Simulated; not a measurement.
# BNH4: molecular dynamics (part 1 of 4)

System: BNH4.
Method: RKS r2SCANh-D4/def2-SVP.

It belongs to a series of runs on one base structure; here: dynamics from the highest image of the converged band. Figures and captions count atoms from 1; the log counts them from 0 in places.

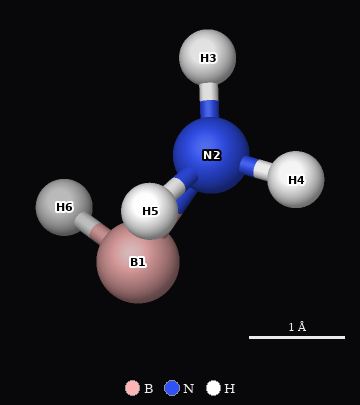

The structure as given in the input (ball-and-stick view, seen at a tilt; atoms are numbered from 1 in the order of the input).

Summary

```json
{"quantity": "outcome", "value": "finished"}
{"quantity": "mean temperature over the second half", "value": "4227 K"}
{"quantity": "trajectory", "value": "200 steps, 100 fs"}
{"quantity": "ensemble", "value": "nve"}
{"quantity": "temperature in the input", "value": "300.0 K"}
{"quantity": "time step", "value": "0.5 fs"}
{"quantity": "potential energy (last step)", "value": "−2225.3753 eV"}
{"quantity": "mean-field energy (last step)", "value": "−2225.3609 eV"}
{"quantity": "largest force (length of the vector) (last step)", "value": "3.372 eV/Å"}
{"quantity": "hardware", "value": "1 thread of Arm Neoverse V1, 24 GiB of memory available, shared host"}
{"quantity": "wall time", "value": "4 min"}
{"quantity": "peak memory", "value": "0.097 GiB"}
```

Remarks

So short a trajectory is not equilibrated.

Input file
```yaml
crystal:
  periodic: [false, false, false]
  atoms:
    - { symbol: B, position_ang: [0.239327, 0.517623, -0.122447] }
    - { symbol: "N", position_ang: [0.805747, -0.025083, 1.196238] }
    - { symbol: H, position_ang: [0.322931, -0.593957, 1.92413] }
    - { symbol: H, position_ang: [1.584871, 0.488461, 1.602716] }
    - { symbol: H, position_ang: [1.389391, -0.422563, 0.295867] }
    - { symbol: H, position_ang: [-0.879068, 0.035519, -0.208903] }
basis:
  gaussian: { orbitals: def2-SVP }
hamiltonian:
  xc: r2scanh
  dispersion: d4
md:
  timestep: 0.5
  n_steps: 200
  ensemble: nve
  temperature: 300.0
  initial_velocities: maxwell_boltzmann
  seed: 3997
```

Run as:
```bash
dft run input.yaml --threads 1 --pin off --max-ram 2048MiB --backend cpu --events-out ev --progress --plain --runs-dir out
```

The program's output
```
Engine: dft, aarch64-unknown-linux-gnu
Functional definition: r2SCANh
  parameter a = 0.1
  parameter k0 = 0.174
  parameter k1 = 0.065
  parameter a1 = 4.9479
  exchange = (1 - a)*r2scan_x(k0 = k0, k1 = k1, a1 = a1) + a*exact_x
  correlation = r2scan_c
546 factors; integrals over basis functions are off by at most 3.6e-4 eV
mean field evaluation 1: about -2220.7495 eV, gradient 3.8e1 eV
mean field evaluation 2: about -2219.1453 eV, gradient 4.8e1 eV
mean field evaluation 4: about -2224.1300 eV, gradient 1.9e0 eV
mean field evaluation 8: about -2224.1433 eV, gradient 7.7e-2 eV
mean field -2224.14332930 eV, -81.7357597732 hartree, gradient 1.4e-5 eV, S^2 0.000000; 0 other end points of the search recorded, 0 dependent functions left out
the calculation of the forces begins
reference -2224.14333684 eV, -81.7357600504 hartree; 8, 8 occupied and 40, 40 virtual orbitals, 546 factors
md step     0: t =     0.00 fs  T =   300.0 K  F+E_penalty+E_count = -2224.15564025 eV  E_kin = 0.155112 eV  conserved = -2224.00052825 eV  (24 SCF iters)
these checks for a lower state are left out or cut short: starts, cluster_reference, orbital_swaps, neighbouring_geometries, increment
546 factors; integrals over basis functions are off by at most 3.6e-4 eV
mean field evaluation 16: about -2224.1343 eV, gradient 9.2e-1 eV
mean field -2224.13689425 eV, -81.7355232896 hartree, gradient 7.9e-5 eV, S^2 0.000000; 0 other end points of the search recorded, 0 dependent functions left out
the calculation of the forces begins
reference -2224.13690178 eV, -81.7355235663 hartree; 8, 8 occupied and 40, 40 virtual orbitals, 546 factors
md step     1: t =     0.50 fs  T =   287.9 K  F+E_penalty+E_count = -2224.14921416 eV  E_kin = 0.148855 eV  conserved = -2224.00035897 eV  (25 SCF iters)
[... from here on the SCF iterations and repeated set-up lines of each step are left out, up to the last step ...]
md step     2: t =     1.00 fs  T =   255.6 K  F+E_penalty+E_count = -2224.13220072 eV  E_kin = 0.132132 eV  conserved = -2224.00006913 eV  (24 SCF iters)
md step     3: t =     1.50 fs  T =   211.2 K  F+E_penalty+E_count = -2224.10893694 eV  E_kin = 0.109185 eV  conserved = -2223.99975162 eV  (25 SCF iters)
md step     4: t =     2.00 fs  T =   164.1 K  F+E_penalty+E_count = -2224.08432414 eV  E_kin = 0.084852 eV  conserved = -2223.99947182 eV  (25 SCF iters)
md step     5: t =     2.50 fs  T =   122.8 K  F+E_penalty+E_count = -2224.06276134 eV  E_kin = 0.063494 eV  conserved = -2223.99926742 eV  (24 SCF iters)
md step     6: t =     3.00 fs  T =    93.5 K  F+E_penalty+E_count = -2224.04749630 eV  E_kin = 0.048339 eV  conserved = -2223.99915764 eV  (23 SCF iters)
md step     7: t =     3.50 fs  T =    79.5 K  F+E_penalty+E_count = -2224.04027989 eV  E_kin = 0.041129 eV  conserved = -2223.99915135 eV  (23 SCF iters)
md step     8: t =     4.00 fs  T =    81.2 K  F+E_penalty+E_count = -2224.04121200 eV  E_kin = 0.041963 eV  conserved = -2223.99924939 eV  (23 SCF iters)
md step     9: t =     4.50 fs  T =    95.4 K  F+E_penalty+E_count = -2224.04874176 eV  E_kin = 0.049300 eV  conserved = -2223.99944154 eV  (26 SCF iters)
md step    10: t =     5.00 fs  T =   116.4 K  F+E_penalty+E_count = -2224.05987376 eV  E_kin = 0.060177 eV  conserved = -2223.99969708 eV  (25 SCF iters)
md step    11: t =     5.50 fs  T =   136.8 K  F+E_penalty+E_count = -2224.07071046 eV  E_kin = 0.070756 eV  conserved = -2223.99995424 eV  (24 SCF iters)
md step    12: t =     6.00 fs  T =   149.6 K  F+E_penalty+E_count = -2224.07746249 eV  E_kin = 0.077342 eV  conserved = -2224.00012024 eV  (24 SCF iters)
md step    13: t =     6.50 fs  T =   150.4 K  F+E_penalty+E_count = -2224.07788432 eV  E_kin = 0.077786 eV  conserved = -2224.00009842 eV  (25 SCF iters)
md step    14: t =     7.00 fs  T =   140.9 K  F+E_penalty+E_count = -2224.07268022 eV  E_kin = 0.072830 eV  conserved = -2223.99985062 eV  (25 SCF iters)
md step    15: t =     7.50 fs  T =   128.6 K  F+E_penalty+E_count = -2224.06594685 eV  E_kin = 0.066484 eV  conserved = -2223.99946254 eV  (25 SCF iters)
md step    16: t =     8.00 fs  T =   125.0 K  F+E_penalty+E_count = -2224.06375956 eV  E_kin = 0.064624 eV  conserved = -2223.99913577 eV  (25 SCF iters)
md step    17: t =     8.50 fs  T =   139.4 K  F+E_penalty+E_count = -2224.07112115 eV  E_kin = 0.072057 eV  conserved = -2223.99906427 eV  (25 SCF iters)
md step    18: t =     9.00 fs  T =   173.7 K  F+E_penalty+E_count = -2224.08910663 eV  E_kin = 0.089825 eV  conserved = -2223.99928126 eV  (25 SCF iters)
md step    19: t =     9.50 fs  T =   221.9 K  F+E_penalty+E_count = -2224.11437720 eV  E_kin = 0.114745 eV  conserved = -2223.99963262 eV  (26 SCF iters)
md step    20: t =    10.00 fs  T =   273.7 K  F+E_penalty+E_count = -2224.14144120 eV  E_kin = 0.141537 eV  conserved = -2223.99990390 eV  (25 SCF iters)
md step    21: t =    10.50 fs  T =   320.9 K  F+E_penalty+E_count = -2224.16587307 eV  E_kin = 0.165910 eV  conserved = -2223.99996280 eV  (25 SCF iters)
md step    22: t =    11.00 fs  T =   360.9 K  F+E_penalty+E_count = -2224.18641728 eV  E_kin = 0.186620 eV  conserved = -2223.99979751 eV  (25 SCF iters)
md step    23: t =    11.50 fs  T =   398.1 K  F+E_penalty+E_count = -2224.20532396 eV  E_kin = 0.205859 eV  conserved = -2223.99946546 eV  (26 SCF iters)
md step    24: t =    12.00 fs  T =   442.0 K  F+E_penalty+E_count = -2224.22757886 eV  E_kin = 0.228548 eV  conserved = -2223.99903092 eV  (27 SCF iters)
md step    25: t =    12.50 fs  T =   505.6 K  F+E_penalty+E_count = -2224.25994070 eV  E_kin = 0.261405 eV  conserved = -2223.99853533 eV  (26 SCF iters)
md step    26: t =    13.00 fs  T =   604.0 K  F+E_penalty+E_count = -2224.31027198 eV  E_kin = 0.312273 eV  conserved = -2223.99799933 eV  (27 SCF iters)
md step    27: t =    13.50 fs  T =   753.8 K  F+E_penalty+E_count = -2224.38717566 eV  E_kin = 0.389732 eV  conserved = -2223.99744354 eV  (27 SCF iters)
md step    28: t =    14.00 fs  T =   972.4 K  F+E_penalty+E_count = -2224.49967177 eV  E_kin = 0.502759 eV  conserved = -2223.99691325 eV  (26 SCF iters)
md step    29: t =    14.50 fs  T =  1276.6 K  F+E_penalty+E_count = -2224.65657130 eV  E_kin = 0.660073 eV  conserved = -2223.99649786 eV  (27 SCF iters, 3 dispersion substeps)
md step    30: t =    15.00 fs  T =  1680.6 K  F+E_penalty+E_count = -2224.86526633 eV  E_kin = 0.868933 eV  conserved = -2223.99633311 eV  (26 SCF iters, 3 dispersion substeps)
md step    31: t =    15.50 fs  T =  2191.9 K  F+E_penalty+E_count = -2225.12986085 eV  E_kin = 1.133278 eV  conserved = -2223.99658257 eV  (26 SCF iters, 3 dispersion substeps)
md step    32: t =    16.00 fs  T =  2807.6 K  F+E_penalty+E_count = -2225.44898689 eV  E_kin = 1.451625 eV  conserved = -2223.99736230 eV  (25 SCF iters, 3 dispersion substeps)
md step    33: t =    16.50 fs  T =  3511.7 K  F+E_penalty+E_count = -2225.81431287 eV  E_kin = 1.815685 eV  conserved = -2223.99862790 eV  (25 SCF iters, 3 dispersion substeps)
md step    34: t =    17.00 fs  T =  4276.4 K  F+E_penalty+E_count = -2226.21118591 eV  E_kin = 2.211059 eV  conserved = -2224.00012670 eV  (25 SCF iters, 3 dispersion substeps)
md step    35: t =    17.50 fs  T =  5068.2 K  F+E_penalty+E_count = -2226.62200060 eV  E_kin = 2.620473 eV  conserved = -2224.00152713 eV  (25 SCF iters, 3 dispersion substeps)
md step    36: t =    18.00 fs  T =  5855.7 K  F+E_penalty+E_count = -2227.03037396 eV  E_kin = 3.027637 eV  conserved = -2224.00273648 eV  (22 SCF iters, 3 dispersion substeps)
md step    37: t =    18.50 fs  T =  6610.7 K  F+E_penalty+E_count = -2227.42204299 eV  E_kin = 3.418004 eV  conserved = -2224.00403932 eV  (22 SCF iters, 3 dispersion substeps)
md step    38: t =    19.00 fs  T =  7301.0 K  F+E_penalty+E_count = -2227.78071541 eV  E_kin = 3.774916 eV  conserved = -2224.00579894 eV  (22 SCF iters, 3 dispersion substeps)
md step    39: t =    19.50 fs  T =  7882.4 K  F+E_penalty+E_count = -2228.08333701 eV  E_kin = 4.075494 eV  conserved = -2224.00784334 eV  (22 SCF iters, 3 dispersion substeps)
md step    40: t =    20.00 fs  T =  8303.0 K  F+E_penalty+E_count = -2228.30245011 eV  E_kin = 4.292998 eV  conserved = -2224.00945205 eV  (23 SCF iters, 3 dispersion substeps)
md step    41: t =    20.50 fs  T =  8521.9 K  F+E_penalty+E_count = -2228.41609638 eV  E_kin = 4.406142 eV  conserved = -2224.00995456 eV  (21 SCF iters, 3 dispersion substeps)
md step    42: t =    21.00 fs  T =  8525.6 K  F+E_penalty+E_count = -2228.41731983 eV  E_kin = 4.408076 eV  conserved = -2224.00924335 eV  (21 SCF iters, 3 dispersion substeps)
md step    43: t =    21.50 fs  T =  8332.2 K  F+E_penalty+E_count = -2228.31577883 eV  E_kin = 4.308086 eV  conserved = -2224.00769274 eV  (21 SCF iters, 3 dispersion substeps)
md step    44: t =    22.00 fs  T =  7981.6 K  F+E_penalty+E_count = -2228.13256076 eV  E_kin = 4.126781 eV  conserved = -2224.00577943 eV  (21 SCF iters, 3 dispersion substeps)
md step    45: t =    22.50 fs  T =  7524.8 K  F+E_penalty+E_count = -2227.89456033 eV  E_kin = 3.890619 eV  conserved = -2224.00394085 eV  (21 SCF iters, 3 dispersion substeps)
md step    46: t =    23.00 fs  T =  7011.8 K  F+E_penalty+E_count = -2227.62783174 eV  E_kin = 3.625398 eV  conserved = -2224.00243342 eV  (21 SCF iters, 3 dispersion substeps)
md step    47: t =    23.50 fs  T =  6482.9 K  F+E_penalty+E_count = -2227.35327693 eV  E_kin = 3.351920 eV  conserved = -2224.00135651 eV  (21 SCF iters, 3 dispersion substeps)
md step    48: t =    24.00 fs  T =  5965.6 K  F+E_penalty+E_count = -2227.08520094 eV  E_kin = 3.084474 eV  conserved = -2224.00072671 eV  (21 SCF iters, 3 dispersion substeps)
md step    49: t =    24.50 fs  T =  5474.6 K  F+E_penalty+E_count = -2226.83110565 eV  E_kin = 2.830600 eV  conserved = -2224.00050591 eV  (21 SCF iters, 3 dispersion substeps)
md step    50: t =    25.00 fs  T =  5012.7 K  F+E_penalty+E_count = -2226.59236038 eV  E_kin = 2.591765 eV  conserved = -2224.00059537 eV  (22 SCF iters, 3 dispersion substeps)
md step    51: t =    25.50 fs  T =  4574.2 K  F+E_penalty+E_count = -2226.36586691 eV  E_kin = 2.365057 eV  conserved = -2224.00081021 eV  (22 SCF iters, 3 dispersion substeps)
md step    52: t =    26.00 fs  T =  4150.8 K  F+E_penalty+E_count = -2226.14702934 eV  E_kin = 2.146147 eV  conserved = -2224.00088270 eV  (22 SCF iters, 3 dispersion substeps)
md step    53: t =    26.50 fs  T =  3739.3 K  F+E_penalty+E_count = -2225.93389303 eV  E_kin = 1.933348 eV  conserved = -2224.00054534 eV  (22 SCF iters, 3 dispersion substeps)
md step    54: t =    27.00 fs  T =  3348.4 K  F+E_penalty+E_count = -2225.73100065 eV  E_kin = 1.731255 eV  conserved = -2223.99974583 eV  (22 SCF iters, 3 dispersion substeps)
md step    55: t =    27.50 fs  T =  2999.8 K  F+E_penalty+E_count = -2225.54984277 eV  E_kin = 1.551015 eV  conserved = -2223.99882769 eV  (21 SCF iters, 3 dispersion substeps)
md step    56: t =    28.00 fs  T =  2717.6 K  F+E_penalty+E_count = -2225.40351768 eV  E_kin = 1.405132 eV  conserved = -2223.99838522 eV  (22 SCF iters, 3 dispersion substeps)
md step    57: t =    28.50 fs  T =  2513.0 K  F+E_penalty+E_count = -2225.29805617 eV  E_kin = 1.299316 eV  conserved = -2223.99874028 eV  (24 SCF iters, 3 dispersion substeps)
md step    58: t =    29.00 fs  T =  2375.5 K  F+E_penalty+E_count = -2225.22780882 eV  E_kin = 1.228206 eV  conserved = -2223.99960304 eV  (24 SCF iters, 3 dispersion substeps)
md step    59: t =    29.50 fs  T =  2280.7 K  F+E_penalty+E_count = -2225.17958153 eV  E_kin = 1.179223 eV  conserved = -2224.00035839 eV  (23 SCF iters, 3 dispersion substeps)
md step    60: t =    30.00 fs  T =  2206.8 K  F+E_penalty+E_count = -2225.14161620 eV  E_kin = 1.141022 eV  conserved = -2224.00059372 eV  (23 SCF iters, 3 dispersion substeps)
md step    61: t =    30.50 fs  T =  2146.3 K  F+E_penalty+E_count = -2225.10998035 eV  E_kin = 1.109701 eV  conserved = -2224.00027958 eV  (25 SCF iters, 3 dispersion substeps)
md step    62: t =    31.00 fs  T =  2107.6 K  F+E_penalty+E_count = -2225.08934679 eV  E_kin = 1.089721 eV  conserved = -2223.99962555 eV  (23 SCF iters, 3 dispersion substeps)
md step    63: t =    31.50 fs  T =  2110.4 K  F+E_penalty+E_count = -2225.09003016 eV  E_kin = 1.091158 eV  conserved = -2223.99887210 eV  (23 SCF iters, 3 dispersion substeps)
md step    64: t =    32.00 fs  T =  2177.9 K  F+E_penalty+E_count = -2225.12424650 eV  E_kin = 1.126039 eV  conserved = -2223.99820781 eV  (24 SCF iters, 3 dispersion substeps)
md step    65: t =    32.50 fs  T =  2331.0 K  F+E_penalty+E_count = -2225.20299043 eV  E_kin = 1.205203 eV  conserved = -2223.99778739 eV  (26 SCF iters, 3 dispersion substeps)
md step    66: t =    33.00 fs  T =  2583.6 K  F+E_penalty+E_count = -2225.33355098 eV  E_kin = 1.335804 eV  conserved = -2223.99774656 eV  (26 SCF iters, 3 dispersion substeps)
md step    67: t =    33.50 fs  T =  2938.2 K  F+E_penalty+E_count = -2225.51741162 eV  E_kin = 1.519177 eV  conserved = -2223.99823454 eV  (26 SCF iters, 3 dispersion substeps)
md step    68: t =    34.00 fs  T =  3382.0 K  F+E_penalty+E_count = -2225.74808892 eV  E_kin = 1.748646 eV  conserved = -2223.99944304 eV  (23 SCF iters, 3 dispersion substeps)
md step    69: t =    34.50 fs  T =  3880.9 K  F+E_penalty+E_count = -2226.00818840 eV  E_kin = 2.006585 eV  conserved = -2224.00160293 eV  (24 SCF iters, 3 dispersion substeps)
md step    70: t =    35.00 fs  T =  4378.1 K  F+E_penalty+E_count = -2226.26861509 eV  E_kin = 2.263665 eV  conserved = -2224.00494974 eV  (24 SCF iters, 3 dispersion substeps)
md step    71: t =    35.50 fs  T =  4789.3 K  F+E_penalty+E_count = -2226.48591814 eV  E_kin = 2.476254 eV  conserved = -2224.00966439 eV  (27 SCF iters, 3 dispersion substeps)
md step    72: t =    36.00 fs  T =  4998.2 K  F+E_penalty+E_count = -2226.59933501 eV  E_kin = 2.584254 eV  conserved = -2224.01508097 eV  (26 SCF iters, 3 dispersion substeps)
md step    73: t =    36.50 fs  T =  4890.4 K  F+E_penalty+E_count = -2226.54686746 eV  E_kin = 2.528520 eV  conserved = -2224.01834722 eV  (25 SCF iters, 3 dispersion substeps)
md step    74: t =    37.00 fs  T =  4441.1 K  F+E_penalty+E_count = -2226.30973455 eV  E_kin = 2.296212 eV  conserved = -2224.01352257 eV  (25 SCF iters, 3 dispersion substeps)
md step    75: t =    37.50 fs  T =  3858.2 K  F+E_penalty+E_count = -2225.99200810 eV  E_kin = 1.994850 eV  conserved = -2223.99715777 eV  (26 SCF iters, 3 dispersion substeps)
md step    76: t =    38.00 fs  T =  3601.3 K  F+E_penalty+E_count = -2225.84438631 eV  E_kin = 1.861999 eV  conserved = -2223.98238695 eV  (23 SCF iters, 3 dispersion substeps)
md step    77: t =    38.50 fs  T =  4021.4 K  F+E_penalty+E_count = -2226.06897005 eV  E_kin = 2.079229 eV  conserved = -2223.98974148 eV  (22 SCF iters, 3 dispersion substeps)
md step    78: t =    39.00 fs  T =  4937.1 K  F+E_penalty+E_count = -2226.56348115 eV  E_kin = 2.552699 eV  conserved = -2224.01078249 eV  (22 SCF iters, 3 dispersion substeps)
md step    79: t =    39.50 fs  T =  5813.1 K  F+E_penalty+E_count = -2227.02842459 eV  E_kin = 3.005619 eV  conserved = -2224.02280526 eV  (22 SCF iters, 3 dispersion substeps)
md step    80: t =    40.00 fs  T =  6274.4 K  F+E_penalty+E_count = -2227.26582290 eV  E_kin = 3.244104 eV  conserved = -2224.02171848 eV  (22 SCF iters, 3 dispersion substeps)
md step    81: t =    40.50 fs  T =  6274.8 K  F+E_penalty+E_count = -2227.25926907 eV  E_kin = 3.244322 eV  conserved = -2224.01494743 eV  (22 SCF iters, 3 dispersion substeps)
md step    82: t =    41.00 fs  T =  5950.5 K  F+E_penalty+E_count = -2227.08491997 eV  E_kin = 3.076669 eV  conserved = -2224.00825095 eV  (23 SCF iters, 3 dispersion substeps)
md step    83: t =    41.50 fs  T =  5463.5 K  F+E_penalty+E_count = -2226.82843620 eV  E_kin = 2.824872 eV  conserved = -2224.00356420 eV  (22 SCF iters, 3 dispersion substeps)
md step    84: t =    42.00 fs  T =  4932.0 K  F+E_penalty+E_count = -2226.55085118 eV  E_kin = 2.550016 eV  conserved = -2224.00083550 eV  (21 SCF iters, 3 dispersion substeps)
md step    85: t =    42.50 fs  T =  4426.5 K  F+E_penalty+E_count = -2226.28823696 eV  E_kin = 2.288693 eV  conserved = -2223.99954400 eV  (23 SCF iters, 3 dispersion substeps)
md step    86: t =    43.00 fs  T =  3981.7 K  F+E_penalty+E_count = -2226.05786771 eV  E_kin = 2.058705 eV  conserved = -2223.99916271 eV  (23 SCF iters, 3 dispersion substeps)
md step    87: t =    43.50 fs  T =  3605.7 K  F+E_penalty+E_count = -2225.86359182 eV  E_kin = 1.864316 eV  conserved = -2223.99927632 eV  (24 SCF iters, 3 dispersion substeps)
md step    88: t =    44.00 fs  T =  3293.2 K  F+E_penalty+E_count = -2225.70227942 eV  E_kin = 1.702733 eV  conserved = -2223.99954684 eV  (23 SCF iters, 3 dispersion substeps)
md step    89: t =    44.50 fs  T =  3034.9 K  F+E_penalty+E_count = -2225.56882571 eV  E_kin = 1.569145 eV  conserved = -2223.99968040 eV  (23 SCF iters, 3 dispersion substeps)
md step    90: t =    45.00 fs  T =  2825.8 K  F+E_penalty+E_count = -2225.46050024 eV  E_kin = 1.461043 eV  conserved = -2223.99945769 eV  (22 SCF iters, 3 dispersion substeps)
md step    91: t =    45.50 fs  T =  2671.6 K  F+E_penalty+E_count = -2225.38013094 eV  E_kin = 1.381300 eV  conserved = -2223.99883067 eV  (22 SCF iters, 3 dispersion substeps)
md step    92: t =    46.00 fs  T =  2588.9 K  F+E_penalty+E_count = -2225.33660090 eV  E_kin = 1.338557 eV  conserved = -2223.99804383 eV  (22 SCF iters, 3 dispersion substeps)
md step    93: t =    46.50 fs  T =  2598.3 K  F+E_penalty+E_count = -2225.34104905 eV  E_kin = 1.343450 eV  conserved = -2223.99759948 eV  (22 SCF iters, 3 dispersion substeps)
md step    94: t =    47.00 fs  T =  2710.8 K  F+E_penalty+E_count = -2225.39952750 eV  E_kin = 1.401586 eV  conserved = -2223.99794183 eV  (23 SCF iters, 3 dispersion substeps)
md step    95: t =    47.50 fs  T =  2916.1 K  F+E_penalty+E_count = -2225.50679051 eV  E_kin = 1.507737 eV  conserved = -2223.99905361 eV  (23 SCF iters, 3 dispersion substeps)
md step    96: t =    48.00 fs  T =  3184.1 K  F+E_penalty+E_count = -2225.64675050 eV  E_kin = 1.646323 eV  conserved = -2224.00042715 eV  (22 SCF iters, 3 dispersion substeps)
md step    97: t =    48.50 fs  T =  3478.4 K  F+E_penalty+E_count = -2225.79990718 eV  E_kin = 1.798447 eV  conserved = -2224.00146015 eV  (22 SCF iters, 3 dispersion substeps)
md step    98: t =    49.00 fs  T =  3772.1 K  F+E_penalty+E_count = -2225.95218339 eV  E_kin = 1.950338 eV  conserved = -2224.00184547 eV  (22 SCF iters, 3 dispersion substeps)
```
